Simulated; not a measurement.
# Density of states of glassy 81B₂O₃-19MgO (mol %)

Glassy 81B₂O₃-19MgO (mol %). The cell has 137 atoms. It was melted and quenched with a classical force field, then relaxed with the functional used here. Calculated with the PBEsol functional (a plane-wave cutoff of 420 eV and the Γ point alone). The curves show what each element contributes.

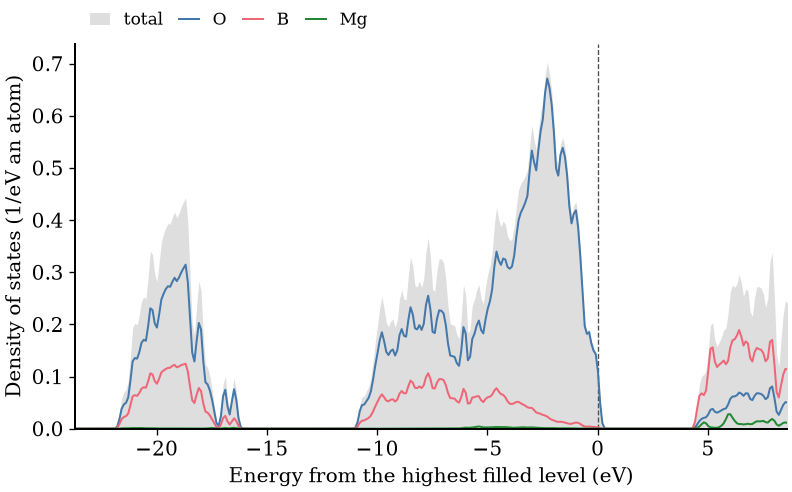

Filled and empty levels are 4.6 eV apart. Only the Γ point was run; other k-points may narrow this a little. The uppermost 1.5 eV of filled states are almost all O p. In the first eV above the gap, B p has the largest share (about 70 %). The coloured curves come from projections on atomic orbitals, which miss part of the empty states. Gaps from PBEsol are as a rule too small. Another cell of the same composition would give somewhat different levels, above all at the edges of the gap, where single levels can stand apart from the rest.

Measured cost: 13 s on 4 threads of Intel Xeon Platinum 8559C (Emerald Rapids), shared host (SCF and DOS, PBEsol, Mg6B50O81, 137 atoms, k-mesh 1×1×1, cutoff 420 eV).
